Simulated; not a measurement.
**I(V) of Ni(111) / 4 layers graphene / Ni(111)**

Aim: the current through Ni(111) / 4 layers graphene / Ni(111) against voltage, with the density solved under bias.

Calculated with an electronic-structure code; plane-wave DFT, PBE+D3(BJ), PAW files, collinear spin; relaxation of a short slab with its lowest layers held; PAW set soft_1, in the first sound run; inputs show where later runs differ.

### 1. The starting structure

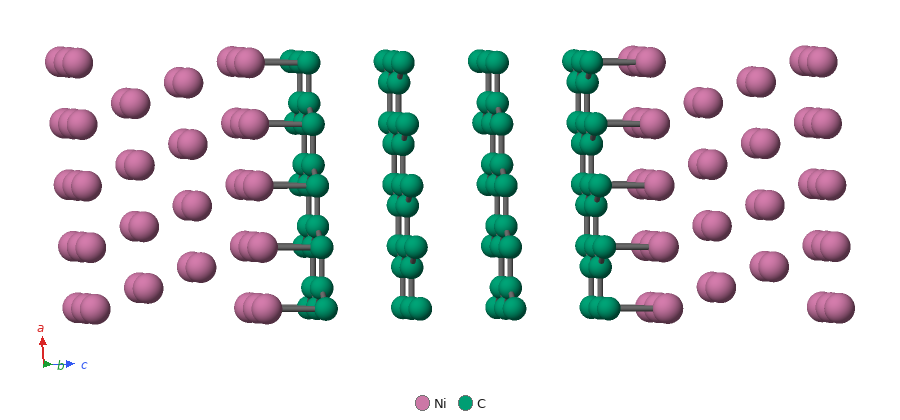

Start, viewed from the side, with the c axis across the page; nickel pink, carbon teal. 4×2×1 cells are drawn. Bonds to atoms that aren't drawn are left out. Some periodic images of atoms are drawn too.

The cell holds 16 atoms: 8 Ni and 8 C. Cell: a = 2.492 Å, b = 2.492 Å, c = 41.457 Å, α = 90.0°, β = 90.0°, γ = 120.0°. It derives from C and Ni. Vacuum lies along c.

### 2. Relaxing the junction's middle

The distances at the junction aren't known in advance. A short slab of four layers a side finds them cheaply; its lowest layers are held. D3(BJ) dispersion is added in case the barrier binds weakly; it also acts between the metal's atoms, where it tends to overbind.

k

Input file input.yaml:

```yaml
crystal:
  lattice:
    - [2.4918442969, 0.0, 0.0]
    - [-1.2459221485, 2.1580004634, 0.0]
    - [0.0, 0.0, 41.4574940917]
  atoms:
    - { symbol: Ni, position: [0.0, 0.0, 0.1447265478], spin: 1.0 }
    - { symbol: Ni, position: [0.3333333333, 0.6666666667, 0.1938028944], spin: 1.0 }
    - { symbol: Ni, position: [0.6666666667, 0.3333333333, 0.242879241], spin: 1.0 }
    - { symbol: Ni, position: [0.0, 0.0, 0.2919555875], spin: 1.0 }
    - { symbol: C, position: [0.0, 0.0, 0.3426098793] }
    - { symbol: C, position: [0.3333333333, 0.6666666667, 0.3426098793] }
    - { symbol: C, position: [0.0, 0.0, 0.4234155351] }
    - { symbol: C, position: [0.6666666667, 0.3333333333, 0.4234155351] }
    - { symbol: C, position: [0.0, 0.0, 0.504221191] }
    - { symbol: C, position: [0.3333333333, 0.6666666667, 0.504221191] }
    - { symbol: C, position: [0.0, 0.0, 0.5850268468] }
    - { symbol: C, position: [0.6666666667, 0.3333333333, 0.5850268468] }
    - { symbol: Ni, position: [0.0, 0.0, 0.6356811386], spin: 1.0 }
    - { symbol: Ni, position: [0.3333333333, 0.6666666667, 0.6847574851], spin: 1.0 }
    - { symbol: Ni, position: [0.6666666667, 0.3333333333, 0.7338338317], spin: 1.0 }
    - { symbol: Ni, position: [0.0, 0.0, 0.7829101783], spin: 1.0 }
magnetization:
  spin_polarized: true
kpoints:
  mp_grid: { grid: [12, 12, 1] }
hamiltonian:
  xc: pbe
  dispersion: d3bj
  pseudopotentials: { kind: paw, paw: { folder: soft_1 } }
scf:
  occupations: { method: fermi_dirac, width: 0.1 }
relax:
  f_tol: 0.03
  max_steps: 80
  constraints: [{ sites: [0, 1] }]
output:
  write_potential: true
  write_density: true
  volumetric_format: npy
```

Started as:

```console
> dft run input.yaml --threads 4 --pin off --max-ram 15360MiB --backend cpu --events-out ev --progress --plain --runs-dir out
```

Numbers of over 12 decimals in the logs are rounded to 6 here.

What it wrote:

```text
Warning: crystal.symmetry: narrowed to the stabiliser of the relax constraints — unitary ops 12 → 6; lowered at sites 0, 1, 14, 15 (the operations that carried what is held of a site onto what its image site leaves free; the constrained walk keeps no symmetry that its constraints do not admit)
Engine: dft, aarch64-unknown-linux-gnu
Pseudopotentials: kind: paw
Pseudopotential: Ni, paw, valence charge 18, recommended cutoff 420 eV (normal), soft_1/Ni.paw
Pseudopotential: C, paw, valence charge 4, recommended cutoff 420 eV (normal), soft_1/C.paw
Functional definition: PBE
  parameter kappa = 0.804
  parameter beta = 0.066725
  exchange = pbe_x(kappa = kappa, mu = beta*pi^2/3)
  correlation = pbe_c(beta = beta)
Crystal: 16 atoms, lattice volume = 222.934 Å³
Basis set: ecut = 420 eV, 4225 PW (Γ), exchange–correlation on 36×36×576 points (8 copies of the dense FFT grid, shifted against one another)
Bands: 111, of which v1, the nominal top of the filled ones, is band 88 counted from 1 (87 counted from 0)
Symmetry: 6 space group operations
k-points: 19 of 144 (time reversal used)
Non-local potential: Ni, projectors of the file, l = 0: 3, l = 1: 2, l = 2: 3, l = 3: 1
Non-local potential: C, projectors of the file, l = 0: 2, l = 1: 2, l = 2: 1
PAW form: soft (Blöchl's): semilocal exchange-correlation on the pseudo side does not see the compensation charge
PAW one-centre angular grid: Ni, 590 points (default); XC on 64 Gauss nodes
PAW one-centre angular grid: C, 110 points (default); XC on 64 Gauss nodes
Starting moments: Σ|m| = 8 μB on 8 of 16 sites
Initial wavefunctions: pseudopotential atomic-orbital guess
Functional: x = pbe(κ = 0.804, μ = 0.219515), c = pbe(β = 0.066725)
SCF iter   1: F=—  HF=-48724.029897 eV  |F-HF|=—  |Δ(HF+E_count)|=         —  Δρ=4.34e-2 (↑3.75e-2 ↓4.34e-2)  dr2=1.45e1  dr2_m=1.31e-1  M=7.125 μB ∫|m|=7.600 μB  β_m=0.30  ethr=3.10e-3  ⟨swp⟩=7.1  Hψ=17217  notcnv=0  defer=125
Mixer restart at iter 1: flushing history
preconditioner: auto → LDOS  [metal: Δε(μ)=0.010 eV  Ē_g=9.407 eV  σ=0.100 eV  W_gap=0.03  n_scr=34 (ndim 8)  ℏωp=26.3 eV  f_vac=0.286  D(μ)=14.69/eV (n_scr^D=194)]
spin=Collinear: LDOS preconditioning applied to the charge; magnetization (m = ρ↑ − ρ↓) channel mixes plain (no charge-response kernel on spin).
SCF iter   2: F=—  HF=-48723.167947 eV  |F-HF|=—  |Δ(HF+E_count)|=   8.62e-1  Δρ=2.42e-2 (↑2.42e-2 ↓2.38e-2)  dr2=6.94e0  dr2_m=6.42e-2  M=6.894 μB ∫|m|=7.462 μB  β_m=0.43  ethr=3.10e-3  ⟨swp⟩=2.4  Hψ=7445  notcnv=0  defer=336
SCF iter   3: F=—  HF=-48725.642680 eV  |F-HF|=—  |Δ(HF+E_count)|=    2.47e0  Δρ=1.45e-2 (↑1.45e-2 ↓1.27e-2)  dr2=3.13e0  dr2_m=5.05e-2  M=6.533 μB ∫|m|=7.252 μB  β_m=0.48  ethr=3.10e-3  ⟨swp⟩=2.4  Hψ=6855  notcnv=0  defer=336
SCF iter   4: F=—  HF=-48726.602863 eV  |F-HF|=—  |Δ(HF+E_count)|=   9.60e-1  Δρ=1.26e-2 (↑5.94e-3 ↓1.26e-2)  dr2=1.61e0  dr2_m=1.15e-1  M=5.942 μB ∫|m|=6.829 μB  β_m=0.54  ethr=1.78e-3  ⟨swp⟩=2.2  Hψ=5383  notcnv=0  defer=350
SCF iter   5: F=—  HF=-48727.037387 eV  |F-HF|=—  |Δ(HF+E_count)|=   4.35e-1  Δρ=7.00e-3 (↑6.64e-3 ↓7.00e-3)  dr2=1.54e-1  dr2_m=7.86e-2  M=5.437 μB ∫|m|=6.406 μB  β_m=0.68  ethr=9.13e-4  ⟨swp⟩=2.0  Hψ=6071  notcnv=0  defer=350
SCF iter   6: F=—  HF=-48727.120070 eV  |F-HF|=—  |Δ(HF+E_count)|=         —  Δρ=1.01e-2 (↑5.86e-3 ↓1.01e-2)  dr2=1.34e-1  dr2_m=1.05e-1  M=4.904 μB ∫|m|=5.809 μB  β_m=0.68  ethr=8.74e-5  ⟨swp⟩=2.7  Hψ=8774  notcnv=0  defer=354
SCF iter   7: F=—  HF=-48727.098221 eV  |F-HF|=—  |Δ(HF+E_count)|=   2.18e-2  Δρ=2.28e-3 (↑2.28e-3 ↓1.99e-3)  dr2=7.75e-2  dr2_m=2.87e-3  M=4.859 μB ∫|m|=5.718 μB  β_m=0.65  ethr=7.61e-5  ⟨swp⟩=2.0  Hψ=6414  notcnv=0  defer=359
SCF iter   8: F=—  HF=-48727.095710 eV  |F-HF|=—  |Δ(HF+E_count)|=   2.51e-3  Δρ=2.21e-3 (↑2.21e-3 ↓1.75e-3)  dr2=5.06e-2  dr2_m=1.20e-3  M=4.881 μB ∫|m|=5.723 μB  β_m=0.53  ethr=4.40e-5  ⟨swp⟩=2.0  Hψ=6354  notcnv=0  defer=360
SCF iter   9: F=—  HF=-48727.089171 eV  |F-HF|=—  |Δ(HF+E_count)|=   6.54e-3  Δρ=5.49e-4 (↑5.49e-4 ↓5.33e-4)  dr2=1.13e-3  dr2_m=4.53e-4  M=4.877 μB ∫|m|=5.711 μB  β_m=0.47  ethr=2.88e-5  ⟨swp⟩=2.0  Hψ=5598  notcnv=0  defer=358
SCF iter  10: F=—  HF=-48727.089092 eV  |F-HF|=—  |Δ(HF+E_count)|=   7.85e-5  Δρ=2.26e-4 (↑2.26e-4 ↓2.23e-4)  dr2=1.70e-4  dr2_m=9.24e-5  M=4.872 μB ∫|m|=5.700 μB  β_m=0.66  ethr=6.44e-7  ⟨swp⟩=2.5  Hψ=7866  notcnv=0  defer=358
SCF iter  11: F=—  HF=-48727.089231 eV  |F-HF|=—  |Δ(HF+E_count)|=   1.39e-4  Δρ=2.32e-4 (↑1.76e-4 ↓2.32e-4)  dr2=1.96e-4  dr2_m=1.09e-5  M=4.868 μB ∫|m|=5.690 μB  β_m=0.53  ethr=9.67e-8  ⟨swp⟩=2.3  Hψ=7227  notcnv=0  defer=357
SCF iter  12: F=—  HF=-48727.089195 eV  |F-HF|=—  |Δ(HF+E_count)|=   3.60e-5  Δρ=4.97e-5 (↑3.81e-5 ↓4.97e-5)  dr2=1.76e-5  dr2_m=2.83e-6  M=4.867 μB ∫|m|=5.686 μB  β_m=0.54  ethr=9.67e-8  ⟨swp⟩=2.1  Hψ=6496  notcnv=0  defer=356
SCF iter  13: F=—  HF=-48727.089196 eV  |F-HF|=—  |Δ(HF+E_count)|=   7.50e-7  Δρ=3.59e-5 (↑3.07e-5 ↓3.59e-5)  dr2=8.10e-6  dr2_m=3.49e-7  M=4.867 μB ∫|m|=5.686 μB  β_m=0.45  ethr=9.99e-9  ⟨swp⟩=2.2  Hψ=6137  notcnv=0  defer=356
SCF iter  14: F=—  HF=-48727.089195 eV  |F-HF|=—  |Δ(HF+E_count)|=   1.13e-6  Δρ=4.99e-5 (↑1.24e-5 ↓4.99e-5)  dr2=3.89e-5  dr2_m=8.31e-7  M=4.867 μB ∫|m|=5.686 μB  β_m=0.60  ethr=4.60e-9  ⟨swp⟩=2.0  Hψ=5729  notcnv=0  defer=356
SCF iter  15: F=-48727.089188 eV  HF=-48727.089195 eV  |F-HF|=6.88e-6  |Δ(HF+E_count)|=   4.33e-7  Δρ=2.40e-5 (↑8.32e-6 ↓2.40e-5)  dr2=7.32e-6  dr2_m=1.44e-7  M=4.867 μB ∫|m|=5.686 μB  ethr=4.60e-9  ⟨swp⟩=9.2  Hψ=31780  notcnv=0
SCF 1 converged in 15 iterations: F = -48727.089188 eV  dr2 = 7.32e-6
  greatest PAW one-centre occupation: 1.001 electrons in one spin orbital (limit 2), on the Ni atom at site 12 (counted from 0), in its partial waves of l = 1
relax step   1: F+E_penalty+E_count = -48727.08918837 eV  Δ(F+E_penalty+E_count) = +0.000e0 eV  max|allowed force component| = 2.567e-1 eV/Å  Δτ_max = 0.0000 Å  (15 SCF iters, dr2 threshold 2.25e-5 eV, accepted)
Initial density: handed on by an earlier stage of this run
Starting moments: Σ|m| = 8 μB on 8 of 16 sites; this step starts from the density that it was given
Initial wavefunctions: those handed on with the density
iter 1 solved again at ethr=2.12e-4 eV; its pass at ethr=3.10e-3 eV (dr2=3.73e-1 eV) is discarded
SCF iter   1: F=—  HF=-48727.183755 eV  |F-HF|=—  |Δ(HF+E_count)|=         —  Δρ=6.63e-3 (↑5.97e-3 ↓6.63e-3)  dr2=3.71e-1  dr2_m=8.28e-3  M=4.872 μB ∫|m|=5.686 μB  β_m=0.30  ethr=2.12e-4  ⟨swp⟩=1.1  Hψ=15681  notcnv=0  defer=339
[...]
iter 1 solved again at ethr=6.20e-11 eV; its pass at ethr=3.10e-3 eV (dr2=1.09e-7 eV) is discarded
SCF iter   1: F=—  HF=-48727.117326 eV  |F-HF|=—  |Δ(HF+E_count)|=         —  Δρ=4.23e-6 (↑3.04e-6 ↓4.23e-6)  dr2=1.09e-7  dr2_m=1.36e-8  M=4.857 μB ∫|m|=5.658 μB  β_m=0.65  ethr=6.20e-11  ⟨swp⟩=1.1  Hψ=10045  notcnv=0  defer=365
preconditioner: auto → LDOS  [metal: Δε(μ)=0.008 eV  Ē_g=9.404 eV  σ=0.100 eV  W_gap=0.02  n_scr=26 (ndim 8)  ℏωp=26.3 eV  f_vac=0.334  D(μ)=14.32/eV (n_scr^D=182)]
spin=Collinear: LDOS preconditioning applied to the charge; magnetization (m = ρ↑ − ρ↓) channel mixes plain (no charge-response kernel on spin).
SCF iter   2: F=—  HF=-48727.117326 eV  |F-HF|=—  |Δ(HF+E_count)|=   2.21e-8  Δρ=4.49e-6 (↑4.49e-6 ↓2.42e-6)  dr2=3.82e-7  dr2_m=5.61e-9  M=4.857 μB ∫|m|=5.658 μB  β_m=0.30  ethr=6.18e-11  ⟨swp⟩=2.1  Hψ=7573  notcnv=0  defer=365
SCF iter   3: F=—  HF=-48727.117326 eV  |F-HF|=—  |Δ(HF+E_count)|=   2.15e-8  Δρ=3.03e-6 (↑1.37e-6 ↓3.03e-6)  dr2=1.06e-7  dr2_m=4.01e-9  M=4.857 μB ∫|m|=5.658 μB  β_m=0.65  ethr=6.18e-11  ⟨swp⟩=2.0  Hψ=5803  notcnv=0  defer=365
SCF iter   4: F=—  HF=-48727.117326 eV  |F-HF|=—  |Δ(HF+E_count)|=   4.72e-9  Δρ=1.24e-6 (↑8.15e-7 ↓1.24e-6)  dr2=1.00e-8  dr2_m=5.51e-10  M=4.857 μB ∫|m|=5.658 μB  β_m=0.56  ethr=6.02e-11  ⟨swp⟩=1.2  Hψ=4227  notcnv=0  defer=365
SCF iter   5: F=—  HF=-48727.117326 eV  |F-HF|=—  |Δ(HF+E_count)|=   2.95e-9  Δρ=6.99e-6 (↑1.19e-6 ↓6.99e-6)  dr2=8.04e-7  dr2_m=1.75e-8  M=4.857 μB ∫|m|=5.658 μB  β_m=0.75  ethr=5.68e-12  ⟨swp⟩=2.1  Hψ=5828  notcnv=0  defer=365
SCF iter   6: F=-48727.117326 eV  HF=-48727.117326 eV  |F-HF|=1.34e-8  |Δ(HF+E_count)|=   2.76e-9  Δρ=1.11e-6 (↑5.32e-7 ↓1.11e-6)  dr2=1.36e-8  dr2_m=2.89e-10  M=4.857 μB ∫|m|=5.658 μB  ethr=5.68e-12  ⟨swp⟩=7.1  Hψ=25217  notcnv=0
SCF 4 converged in 6 iterations: F = -48727.117326 eV  dr2 = 1.36e-8
relax step   4: F+E_penalty+E_count = -48727.11732560 eV  Δ(F+E_penalty+E_count) = -4.149e-7 eV  max|allowed force component| = 2.425e-2 eV/Å  Δτ_max = 0.0000 Å  (6 SCF iters, accepted)
NSCF: frozen V_eff on 19 k-points
the band table was solved once a step of the walk had ended and its energy, with any forces and stress, was formed, with the checks that follow a solve (22151 applications of the Hamiltonian). They found nothing against the state; the energy, forces and stress were not computed again (output.eigenvalues in the input reference)
WARN: The output density's exchange-correlation potential varies sharply where the density is thin. Do not read a vacuum level from v_tot or v_xc, or from such a field of the output density. On a cell that repeats whose density bears no net charge and no dipole along the vacuum's axis use v_es (v_loc + v_h of the components); under efield.dipole_correction with no amplitude use v_es + v_field, which holds any externa [...]
an SCF from antiferromagnetic starting moments (-1.00, -1.00, -1.00, -1.00, 0.00, 0.00, 0.00, 0.00, 0.00, 0.00, 0.00, 0.00, 1.00, 1.00, 1.00, 1.00 Bohr magnetons, atom by atom) was not made, so that it is not known whether that order lies lower: the deck asks for what bars it, or types moments that do (magnetization.spin_polarized, in the input reference, names some of the keys), or the run goes by scf.lower_state_search: light, the default, which as a rule tries one only behind a close that has lost an order of both signs, or on which an open d or half-filled 4f shell of a PAW file has lost a moment that was set nearer to Hund's than to what is left; [rest of the remark cut]
SCF converged after 6 iterations
Magnetization: 4.8571 μB (90.4285 up, 85.5715 down)
Absolute magnetization: 5.6661 μB (∫|ρ↑−ρ↓|, with the PAW one-centre terms)
Spin contamination: 0.0802 ħ² per cell (⟨S²⟩ above its minimum at these occupations)
Per-site moments (μB) at R_I (Å): [(0.686684, 1.027886), (0.698038, 1.011852), (0.647650, 1.011852), (0.533327, 0.867615), (-0.011622, 0.593450), (0.019702, 0.593450), (6.482727098766501e-5, 0.593450), (0.000149366, 0.593450), (1.933771889643811e-5, 0.593450), (0.000178932, 0.593450), (-0.011612, 0.593450), (0.019740, 0.593450), (0.532346, 0.867102), (0.644989, 1.011162), (0.696604, 1.011162), (0.690916, 1.013559)]
Free energy (F): -48727.117326 eV
Harris-Foulkes:  -48727.117326 eV  (|F-HF|=1.34e-8)
Internal energy: -48726.655400 eV  (E = F + TS)
E sigma→0 (E₀):  -48726.886363 eV
Entropy (-TS):   -0.461926 eV (-28.870 meV/atom)
Fermi energy:    7.934164 eV
--- Per-component energies (eV) ---
  E_band       = -3795.700375
  E_kinetic    = 3420.815990
  E_local      = -268273.081235  (includes V_loc(G=0)·N_el)
  E_nonlocal   = -748.741220
  E_hartree    = 134144.911374
  E_xc         = -1276.240521
  E_vxc        = -1624.597154  (∫ρ·V_xc dr)
  E_paw        = -14057.499471  (= ΣΔE_a)
  E_vpaw       = -4859.920038  (= ΣTr[D̂ρ^β])
  E_aug_tail   = 0.007894  (compensation charges beyond the density's cutoff)
  E_ewald      = 98067.533912
  E_disp       = -4.362122  (pairwise vdW)
  E_smearing   = -0.461926  (= −TS)
  E_closure    = 0.000000  (closes the sum)
  Σ components = -48727.117326   (vs F -48727.117326, Δ=0.00e0)
--- Forces (eV/Å), atoms counted from 1 ---
  atom   1  Ni    -0.00000000     0.00000000     0.21920979
  atom   2  Ni     0.00000000    -0.00000000    -0.21205062
  atom   3  Ni     0.00000000    -0.00000000    -0.01447742
  atom   4  Ni     0.00000000     0.00000000    -0.00538811
  atom   5  C      0.00000000     0.00000000     0.02425136
  atom   6  C      0.00000000    -0.00000000     0.01279606
  atom   7  C      0.00000000    -0.00000000    -0.00945340
  atom   8  C      0.00000000     0.00000000     0.00392425
  atom   9  C      0.00000000     0.00000000     0.00438901
  atom  10  C     -0.00000000    -0.00000000    -0.00820480
  atom  11  C      0.00000000    -0.00000000    -0.01901955
  atom  12  C      0.00000000     0.00000000    -0.01107365
  atom  13  Ni    -0.00000000    -0.00000000    -0.00819630
  atom  14  Ni    -0.00000000     0.00000000    -0.00074965
  atom  15  Ni     0.00000000     0.00000000     0.01522124
  atom  16  Ni     0.00000000    -0.00000000     0.00880240
  max |Σ_I F_I| component: 1.94e-5 eV/Å
--- Band table (eV; the first three rows and the last of 38) ---
  k-point 0 ↑: bands = [... 84 lower, 6.7343, 6.7343, 7.0560, 7.0560, 7.0695, 7.0695, 7.2950, 7.2950, ... 19 higher]
  k-point 1 ↑: bands = [... 84 lower, 6.7496, 6.7642, 6.8175, 6.8240, 7.0574, 7.0695, 7.2708, 7.2744, ... 19 higher]
  k-point 2 ↑: bands = [... 84 lower, 6.7746, 6.7848, 6.8621, 6.8654, 7.0621, 7.0702, 7.3100, 7.3133, ... 19 higher]
  k-point 18 ↓: bands = [... 84 lower, 7.9446, 7.9533, 7.9557, 7.9975, 8.1663, 8.1676, 8.5794, 8.6189, ... 19 higher]
--- Relaxed structure (4 steps of the walk, 4 accepted, 0 SCFs on fresh bases) ---
  F+E_penalty+E_count = -48727.11732560 eV   max|allowed force component| = 2.425e-2 eV/Å
  atoms:
    - { symbol: Ni, position: [0.0, 0.0, 0.1447265478] }
    - { symbol: Ni, position: [0.333333, 0.666667, 0.193803] }
    - { symbol: Ni, position: [0.666667, 0.333333, 0.241726] }
    - { symbol: Ni, position: [3.997029607910916e-18, 0, 0.289792] }
    - { symbol: C, position: [3.849573989704542e-18, 0, 0.340526] }
    - { symbol: C, position: [0.333333, 0.666667, 0.340516] }
    - { symbol: C, position: [2.398148567986608e-18, 0, 0.422117] }
    - { symbol: C, position: [0.666667, 0.333333, 0.422100] }
    - { symbol: C, position: [-6.3255694213198385e-19, 0, 0.504564] }
    - { symbol: C, position: [0.333333, 0.666667, 0.504580] }
    - { symbol: C, position: [-6.192020068766644e-19, 0, 0.585362] }
    - { symbol: C, position: [0.666667, 0.333333, 0.585380] }
    - { symbol: Ni, position: [-7.112059970136194e-19, 0, 0.636066] }
    - { symbol: Ni, position: [0.333333, 0.666667, 0.684075] }
    - { symbol: Ni, position: [0.666667, 0.333333, 0.731949] }
    - { symbol: Ni, position: [5.383944549227545e-18, 0, 0.779995] }
```

Elapsed: 2.8 min, on 4 threads of Arm Neoverse V1, shared host; peak memory 1.2 GiB.

The steps of the relaxation:

| step | energy less that of the first step (eV) | largest force component (eV/Å) |
| --- | --- | --- |
| 1 | 0.0000 | 0.2567 |
| 2 | -0.0163 | 0.1534 |
| 3 | -0.0281 | 0.0243 |
| 4 | -0.0281 | 0.0243 |

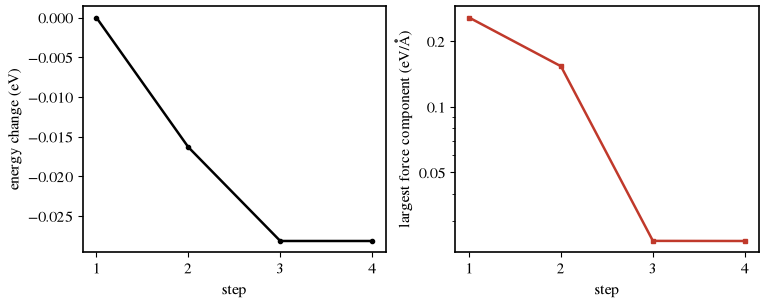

Energy and largest force along the relaxation.

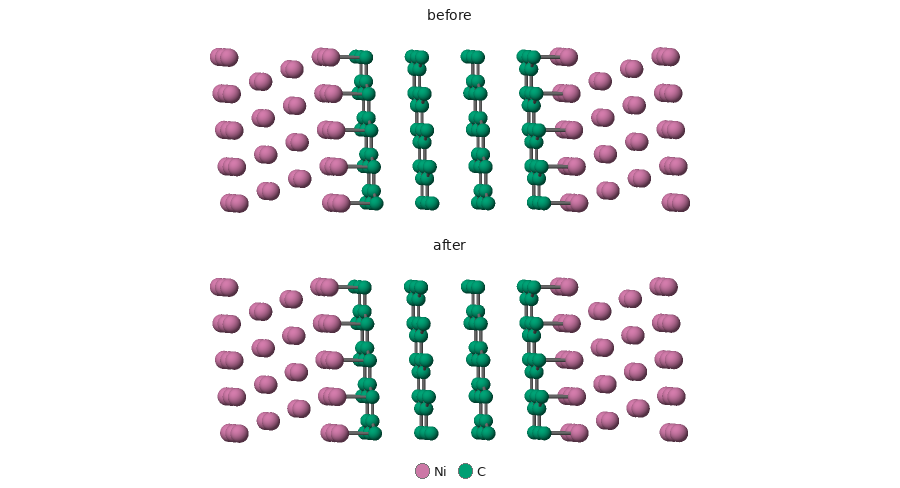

Before and after, at one scale. Bonds to atoms that aren't drawn are left out.

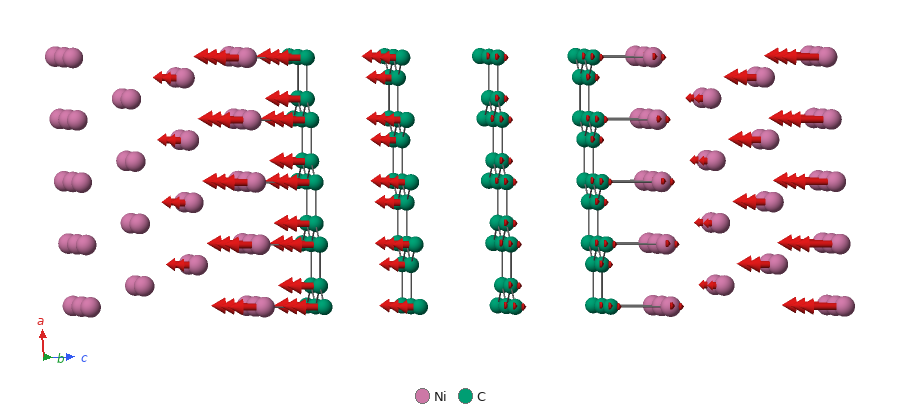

Displacements in the relaxation, exaggerated; the longest in the cell stands for 0.12 Å. Bonds to atoms that aren't drawn are left out. 4×2×1 cells are drawn. Some periodic images of atoms are drawn too.

The atoms that moved most (Å):

| atom | dx | dy | dz | length |
| --- | --- | --- | --- | --- |
| Ni16 | 0.000 | 0.000 | -0.121 | 0.121 |
| Ni4 | 0.000 | 0.000 | -0.090 | 0.090 |
| C6 | 0.000 | 0.000 | -0.087 | 0.087 |
| C5 | 0.000 | 0.000 | -0.086 | 0.086 |
| Ni15 | 0.000 | 0.000 | -0.078 | 0.078 |
| C8 | 0.000 | 0.000 | -0.055 | 0.055 |
| C7 | 0.000 | 0.000 | -0.054 | 0.054 |
| Ni3 | 0.000 | 0.000 | -0.048 | 0.048 |

This step gave:

| Property | Result |
| --- | --- |
| free energy | -48727.1173 eV |
| energy at zero smearing | -48726.8864 eV |
| Fermi energy | 7.934 eV |
| total moment | 4.857 μB |
| absolute magnetization | 5.666 μB |

The largest force component on a free atom ends at 0.024 eV/Å, under the tolerance of 0.03, after 4 steps.

(Part 1 of 3 ends here.)

[Logs are printed without paths, hosts, clocks, repeated set-up lines and the standing remarks that a program may print on its own settings, such as how far it seeks lower states.]

[Hosts, paths, dates, database ids (printed as entryN), source tags and the programs' standing remarks are cut or masked in the printed files.]
